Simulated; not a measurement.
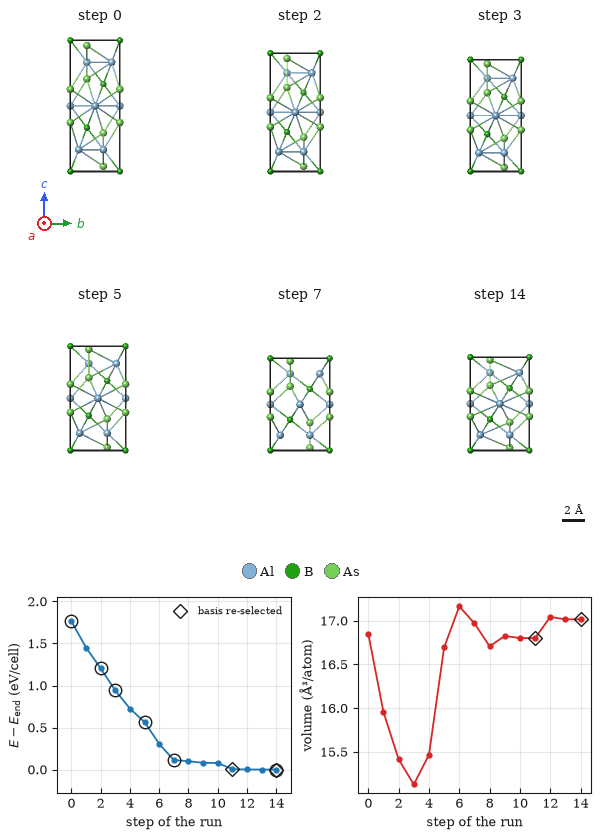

Frames of a relaxation of solid Al$_{3}$BAs$_{2}$ (a generated structure, set up in R-3m) (coarse preliminary run), marked on the history of the run. The picture is a ball-and-stick view of the conventional cell (3 times the calculation's cell), seen along the a axis. Lengths and directions refer to the drawn axes.

The calculation used DFT PBE, scalar-relativistic, plane waves, PAW.

Input
```yaml
crystal:
  lattice:
    - [2.67207279, 1.54272195, 4.08840732]
    - [-2.67207279, 1.54272195, 4.08840732]
    - [0.0, -3.08544389, 4.08840732]
  atoms:
    - { symbol: Al, position: [0.0, 0.5, 0.0] }
    - { symbol: Al, position: [0.5, 0.0, 0.0] }
    - { symbol: Al, position: [0.0, 0.0, 0.5] }
    - { symbol: B, position: [0.0, 0.0, 0.0] }
    - { symbol: As, position: [0.62722945, 0.62722945, 0.62722945] }
    - { symbol: As, position: [0.37277055, 0.37277055, 0.37277055] }
basis:
  ecutwfc: 420
kpoints:
  mp_grid: { grid: [6, 6, 6] }
hamiltonian:
  xc: pbe
scf:
  occupations: { method: gaussian, width: 0.1 }
  lower_state_search: "off"
output:
  forces: true
  stress: true
  eigenvalues: true
relax:
  adjacent_minimum: "off"
  f_tol: 0.04
  max_steps: 70
  cell: { stress_tol: 0.4 }
```

Command:
```bash
dft run input.yaml --threads 1 --pin off --max-ram 2560MiB --backend cpu --events-out ev --progress --plain --runs-dir out
```

> Describe the path.

The energy falls by 1.765 eV per cell of the calculation in 12 accepted moves (14 points after the start). Largest force component: 0.16 eV/Å at the start, 0.0081 eV/Å at the end. Pressure: −4.97 GPa at the start and 0.04 GPa at the end. At 2 points the geometry stayed and the basis and grid were re-selected for the new cell (energy shift of 73.4 meV per cell of the calculation at most each time). The largest moves relative to the cell, 0.075 Å, are those of As5 and As6. As5 goes along +c. Al and B stay in place. Cell: a = b 5.344 → 6.363 Å (+19.1 %), c 12.265 → 8.736 Å (−28.8 %). Volume +1.0 %. Among the contacts that change: As5–As6 3.121 → 2.372 Å, Al1–Al2 2.672 → 3.181 Å, As5–As6 (another image) 3.234 → 3.713 Å, Al1–As5 2.961 → 2.520 Å. New near contacts form: As5–As6 (3.12 → 2.37 Å). Among the angles between lasting bonds that change: B4–Al2–As6 111.6° → 81.6°, B4–Al2–As5 68.4° → 98.4°, Al1–B4–Al2 117.1° → 94.5°. The space group stays R-3m (No. 166). Energy changes below include the shifts from bases selected anew. From step 0 to 2: As atoms move most (0.05 Å), volume −8.5 %, energy −0.561 eV per cell of the calculation. From step 2 to 3: As atoms move most (0.06 Å), volume −1.9 %, energy −0.263 eV per cell of the calculation. From step 3 to 5: As atoms move most (0.06 Å), volume +10.4 %, energy −0.376 eV per cell of the calculation. From step 5 to 7: volume +1.7 %, energy −0.453 eV per cell of the calculation. From step 7 to 14: volume +0.3 %, energy −0.113 eV per cell of the calculation.

```tsv
step	E − E(0), meV/atom	largest force component, eV/Å	pressure, GPa	volume, Å³/atom	note
0	0.00	0.1626	-4.97	16.854	
1	-52.19	0.0533	-1.86	15.957	
2	-93.44	0.1948	1.14	15.416	
3	-137.28	0.1770	4.04	15.128	
4	-173.24	0.0876	4.69	15.465	
5	-199.87	0.2486	-1.16	16.694	
6	-243.27	0.4734	-1.85	17.164	
7	-275.30	0.1636	0.04	16.971	
8	-277.60	0.0216	0.01	16.707	
9	-280.71	0.0484	0.12	16.826	
10	-281.07	0.0095	0.04	16.802	
11	-293.29	0.0116	0.80	16.802	same geometry, new basis
12	-293.96	0.0978	-0.17	17.044	
13	-294.09	0.0081	0.04	17.016	
14	-294.16	0.0081	0.04	17.016	same geometry, new basis
```

The PBE cell relaxation behind this (6 atoms in its input) needed 98 s of wall time on one thread of Intel Xeon at 2.7 GHz, with a peak memory of 0.44 GiB. The host was shared with other jobs. The program was a development build.
